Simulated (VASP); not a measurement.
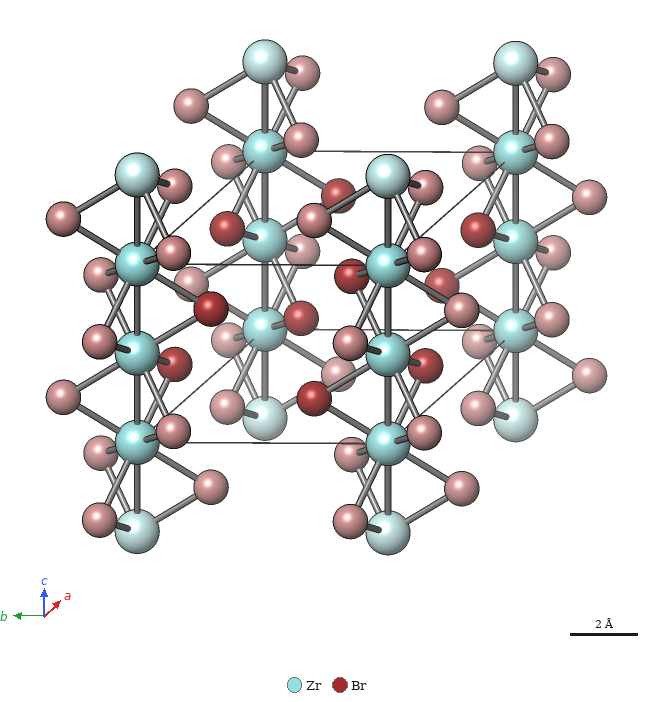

Figure 1. The structure as given in the input (ball-and-stick view of the cell of the calculation, seen at an oblique angle; neighbours outside the cell are drawn fainter). An atom can appear more than once, as a periodic image. Near neighbours in the periodic cell (some may lie outside the picture): Zr has 6 Br at 2.71 Å and 2 Zr at 3.13 Å; Br has 2 Zr at 2.71 Å.

**Band-structure run of ZrBr3 (part 1 of 2)**

System: ZrBr3 (8 atoms in the cell).
Method: Kohn-Sham DFT of a periodic cell, PBE, VASP PAW PBE potentials, recommended, no spin polarisation (VASP 6.6.1).

The structure was built on a prototype by a generator; it need not be a known phase.

## INCAR
```
SYSTEM = ZrBr3
PREC = Accurate ; ENCUT = 520
EDIFF = 1E-6 ; ISMEAR = 0
SIGMA = 0.1 ; LREAL = .False.
LASPH = .True. ; NELM = 100
ALGO = Normal ; ISIF = 2
LWAVE = .False. ; LCHARG = .False.
LMAXMIX = 4 ; GGA = PE
KPAR = 2
```

## KPOINTS
```
Automatic mesh
0
Gamma
  6 6 6
  0 0 0
```

## KPOINTS_OPT
```
path GMKGALHA,LM,KH
10
line-mode
reciprocal
 0.0000000000  0.0000000000  0.0000000000  G
 0.5000000000  0.0000000000  0.0000000000  M

 0.5000000000  0.0000000000  0.0000000000  M
 0.3333333333  0.3333333333  0.0000000000  K

 0.3333333333  0.3333333333  0.0000000000  K
 0.0000000000  0.0000000000  0.0000000000  G

 0.0000000000  0.0000000000  0.0000000000  G
 0.0000000000  0.0000000000  0.5000000000  A

 0.0000000000  0.0000000000  0.5000000000  A
 0.5000000000  0.0000000000  0.5000000000  L

 0.5000000000  0.0000000000  0.5000000000  L
 0.3333333333  0.3333333333  0.5000000000  H

 0.3333333333  0.3333333333  0.5000000000  H
 0.0000000000  0.0000000000  0.5000000000  A

 0.5000000000  0.0000000000  0.5000000000  L
 0.5000000000  0.0000000000  0.0000000000  M

 0.3333333333  0.3333333333  0.0000000000  K
 0.3333333333  0.3333333333  0.5000000000  H
```

## POSCAR
```
ZrBr3
1.0
    7.5136600000      0.0000000000      0.0000000000
   -3.7568300000      6.5070200000      0.0000000000
    0.0000000000      0.0000000000      6.2680900000
Zr Br
2 6
Direct
    0.0000000000      0.0000000000      0.0000000000
    0.0000000000      0.0000000000      0.5000000000
    0.7058510000      0.7058510000      0.2500000000
    0.7058510000      0.0000000000      0.7500000000
    0.2941490000      0.2941490000      0.7500000000
    0.0000000000      0.2941490000      0.2500000000
    0.2941490000      0.0000000000      0.2500000000
    0.0000000000      0.7058510000      0.7500000000
```

Hardware: 2 threads of Intel Xeon (Granite Rapids), 64 GiB of memory available, shared host.

Launch command:
```bash
cat potpaw_PBE.64/Zr_sv/POTCAR potpaw_PBE.64/Br/POTCAR > POTCAR
mpirun -np 2 vasp_std > vasp.out
```

## OSZICAR
```
N       E                     dE             d eps       ncg     rms          rms(c)
DAV:   1     0.611542517181E+03    0.61154E+03   -0.29085E+04  2208   0.145E+03
DAV:   2     0.159337106670E+02   -0.59561E+03   -0.58431E+03  3060   0.330E+02
DAV:   3    -0.374973758879E+02   -0.53431E+02   -0.53149E+02  3017   0.966E+01
DAV:   4    -0.401545136355E+02   -0.26571E+01   -0.26517E+01  3410   0.194E+01
DAV:   5    -0.402951751471E+02   -0.14066E+00   -0.14057E+00  3202   0.301E+00    0.185E+01
DAV:   6    -0.383736513239E+02    0.19215E+01   -0.49512E+00  2519   0.990E+00    0.845E+00
DAV:   7    -0.382307024577E+02    0.14295E+00   -0.11723E+00  3258   0.436E+00    0.259E+00
DAV:   8    -0.382340536343E+02   -0.33512E-02   -0.91046E-02  2665   0.148E+00    0.947E-01
DAV:   9    -0.382356521452E+02   -0.15985E-02   -0.94549E-03  2969   0.530E-01    0.313E-01
DAV:  10    -0.382358383287E+02   -0.18618E-03   -0.15069E-03  3149   0.205E-01    0.768E-02
DAV:  11    -0.382358470160E+02   -0.86873E-05   -0.10351E-04  2944   0.558E-02    0.311E-02
DAV:  12    -0.382358833272E+02   -0.36311E-04   -0.88342E-05  2726   0.481E-02    0.229E-02
DAV:  13    -0.382358849940E+02   -0.16668E-05   -0.31949E-06  2304   0.979E-03    0.415E-03
DAV:  14    -0.382358855488E+02   -0.55473E-06   -0.24429E-07  1638   0.263E-03
   1 F= -.38235886E+02 E0= -.38220006E+02  d E =-.317600E-01
       N       E                     dE             ncg
DAV:   1    -0.357251260147E+04   -0.24638E+05     2248
DAV:   2    -0.198412107566E+05   -0.16269E+05     2937
DAV:   3    -0.213226165502E+05   -0.14814E+04     3040
DAV:   4    -0.214025997438E+05   -0.79983E+02     3401
DAV:   5    -0.214061211713E+05   -0.35214E+01     3240
DAV:   6    -0.214061999600E+05   -0.78789E-01     3169
DAV:   7    -0.214062039298E+05   -0.39698E-02     3200
DAV:   8    -0.214062040103E+05   -0.80402E-04     2977
DAV:   9    -0.214062040125E+05   -0.22386E-05     1928
DAV:  10    -0.214062040129E+05   -0.37988E-06     1680
       N       E                     dE             ncg
DAV:   1    -0.380128115232E+04   -0.30628E+05     2304
DAV:   2    -0.197489387712E+05   -0.15948E+05     2935
DAV:   3    -0.212458175014E+05   -0.14969E+04     3045
DAV:   4    -0.213244803414E+05   -0.78663E+02     3459
DAV:   5    -0.213276476492E+05   -0.31673E+01     3112
DAV:   6    -0.213277148566E+05   -0.67207E-01     3193
DAV:   7    -0.213277178754E+05   -0.30188E-02     3206
DAV:   8    -0.213277179535E+05   -0.78152E-04     2985
DAV:   9    -0.213277179562E+05   -0.26936E-05     1901
DAV:  10    -0.213277179566E+05   -0.36319E-06     1673
       N       E                     dE             ncg
DAV:   1    -0.353290536799E+04   -0.37991E+05     2240
DAV:   2    -0.197612077469E+05   -0.16228E+05     2885
DAV:   3    -0.212529782016E+05   -0.14918E+04     3105
DAV:   4    -0.213318867873E+05   -0.78909E+02     3419
DAV:   5    -0.213358801970E+05   -0.39934E+01     3106
DAV:   6    -0.213359591110E+05   -0.78914E-01     3193
DAV:   7    -0.213359620544E+05   -0.29435E-02     3155
DAV:   8    -0.213359621456E+05   -0.91144E-04     3041
DAV:   9    -0.213359621486E+05   -0.29903E-05     1858
DAV:  10    -0.213359621489E+05   -0.37682E-06     1659
       N       E                     dE             ncg
DAV:   1     0.248739886328E+05   -0.88955E+04      484
DAV:   2     0.213997707484E+05   -0.34742E+04      597
DAV:   3     0.210765744147E+05   -0.32320E+03      656
DAV:   4     0.210584438044E+05   -0.18131E+02      705
DAV:   5     0.210575553049E+05   -0.88850E+00      666
DAV:   6     0.210575359122E+05   -0.19393E-01      688
DAV:   7     0.210575353710E+05   -0.54121E-03      691
DAV:   8     0.210575353465E+05   -0.24462E-04      648
DAV:   9     0.210575353455E+05   -0.10023E-05      402
DAV:  10     0.210575353454E+05   -0.13377E-06      360
```

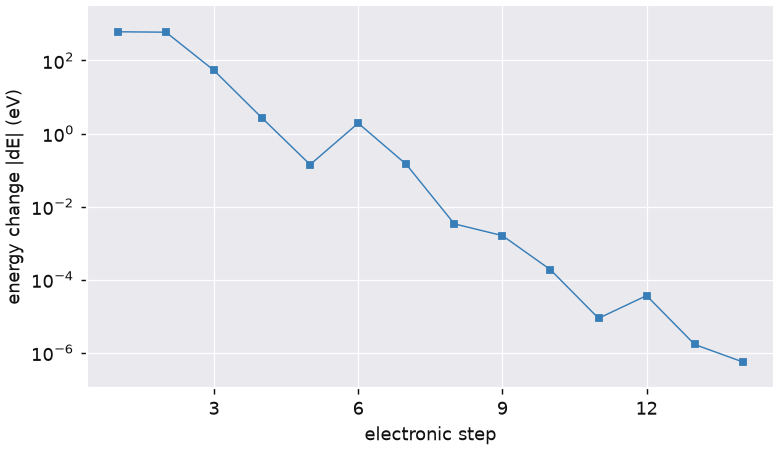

Figure 2. Convergence of the self-consistent field: energy change |dE| against the electronic step. It takes 14 electronic steps. The density is held fixed in the first few steps, and dE rises again when its update begins.

## Parts of OUTCAR
```
SYSTEM = ZrBr3
   PREC = Accurate
   ENCUT = 520
   EDIFF = 1E-6
   ISMEAR = 0
   LREAL = .False.
   LASPH = .True.
   NELM = 100
   ISIF = 2
   GGA = PE

 ion  position               nearest neighbor table
   1  0.000  0.000  0.000-   3 2.71   5 2.71   6 2.71   8 2.71   7 2.71   4 2.71   2 3.13   2 3.13

   2  0.000  0.000  0.500-   3 2.71   5 2.71   6 2.71   8 2.71   7 2.71   4 2.71   1 3.13   1 3.13

   3  0.706  0.706  0.250-   1 2.71   2 2.71
   4  0.706  0.000  0.750-   1 2.71   2 2.71
   5  0.294  0.294  0.750-   1 2.71   2 2.71
   6  0.000  0.294  0.250-   1 2.71   2 2.71
   7  0.294  0.000  0.250-   1 2.71   2 2.71
   8  0.000  0.706  0.750-   1 2.71   2 2.71

  LATTYP: Found a hexagonal cell.
 ALAT       =     7.5136600000
 C/A-ratio  =     0.8342259298

  Lattice vectors:

 A1 = (   7.5136600000,   0.0000000000,   0.0000000000)
 A2 = (  -3.7568300000,   6.5070200000,   0.0000000000)
 A3 = (   0.0000000000,   0.0000000000,   6.2680900000)

Analysis of symmetry for initial positions (statically):
=====================================================================
 Subroutine PRICEL returns:
 Original cell was already a primitive cell.

 Routine SETGRP: Setting up the symmetry group for a
 hexagonal supercell.

 Subroutine GETGRP returns: Found 24 space group operations
 (whereof 12 operations were pure point group operations)
 out of a pool of 24 trial point group operations.

The static configuration has the point symmetry D_3d.
 The point group associated with its full space group is D_6h.

Analysis of symmetry for dynamics (positions and initial velocities):
=====================================================================
 Subroutine PRICEL returns:
 Original cell was already a primitive cell.

 Routine SETGRP: Setting up the symmetry group for a
 hexagonal supercell.

 Subroutine GETGRP returns: Found 24 space group operations
 (whereof 12 operations were pure point group operations)
 out of a pool of 24 trial point group operations.

The dynamic configuration has the point symmetry D_3d.
 The point group associated with its full space group is D_6h.

 Subroutine INISYM returns: Found 24 space group operations
 (whereof 12 operations are pure point group operations),
 and found     1 'primitive' translations

----------------------------------------------------------------------------------------

                                     Primitive cell

  volume of cell :     306.4565

  direct lattice vectors                    reciprocal lattice vectors
     7.513660000  0.000000000  0.000000000     0.133090930  0.076840090  0.000000000
    -3.756830000  6.507020000  0.000000000     0.000000000  0.153680179  0.000000000
     0.000000000  0.000000000  6.268090000     0.000000000  0.000000000  0.159538233

  length of vectors
     7.513660000  7.513659623  6.268090000     0.153680172  0.153680179  0.159538233

  position of ions in fractional coordinates (direct lattice)
     0.000000000  0.000000000  0.000000000
     0.000000000  0.000000000  0.500000000
     0.705851000  0.705851000  0.250000000
     0.705851000  0.000000000  0.750000000
     0.294149000  0.294149000  0.750000000
     0.000000000  0.294149000  0.250000000
     0.294149000  0.000000000  0.250000000
     0.000000000  0.705851000  0.750000000

  ion indices of the primitive-cell ions
   primitive index   ion index
                 1           1
                 2           2
                 3           3
                 4           4
                 5           5
                 6           6
                 7           7
                 8           8

----------------------------------------------------------------------------------------

 KPOINTS: Automatic mesh

Automatic generation of k-mesh.
 Grid dimensions read from file:
 generate k-points for:    6    6    6

 Generating k-lattice:

  Cartesian coordinates                     Fractional coordinates (reciprocal lattice)
     0.022181822  0.012806682  0.000000000     0.166666667 -0.000000000  0.000000000
     0.000000000  0.025613363  0.000000000     0.000000000  0.166666667  0.000000000
     0.000000000  0.000000000  0.026589705     0.000000000  0.000000000  0.166666667

  Length of vectors
     0.025613362  0.025613363  0.026589705

  Shift w.r.t. Gamma in fractional coordinates (k-lattice)
     0.000000000  0.000000000  0.000000000

 Subroutine IBZKPT returns following result:
 ===========================================

 Found     28 irreducible k-points:

 Following reciprocal coordinates:
            Coordinates               Weight
  0.000000  0.000000  0.000000      1.000000
  0.166667  0.000000  0.000000      6.000000
  0.333333  0.000000  0.000000      6.000000
  0.500000  0.000000  0.000000      3.000000
  0.166667  0.166667  0.000000      6.000000
  0.333333  0.166667  0.000000     12.000000
  0.333333  0.333333  0.000000      2.000000
  0.000000  0.000000  0.166667      2.000000
  0.166667  0.000000  0.166667     12.000000
  0.333333  0.000000  0.166667     12.000000
  0.500000  0.000000  0.166667      6.000000
  0.166667  0.166667  0.166667     12.000000
  0.333333  0.166667  0.166667     24.000000
  0.333333  0.333333  0.166667      4.000000
  0.000000  0.000000  0.333333      2.000000
  0.166667  0.000000  0.333333     12.000000
  0.333333  0.000000  0.333333     12.000000
  0.500000  0.000000  0.333333      6.000000
  0.166667  0.166667  0.333333     12.000000
  0.333333  0.166667  0.333333     24.000000
  0.333333  0.333333  0.333333      4.000000
  0.000000  0.000000  0.500000      1.000000
  0.166667  0.000000  0.500000      6.000000
  0.333333  0.000000  0.500000      6.000000
 [... further k-points ...]
```

Run time: the PBE band structure behind this (8 atoms in its input) needed 4 min (wall time) on 2 MPI ranks of Intel Xeon 6975P-C (Granite Rapids). The machine was shared with other jobs, which can slow a run.
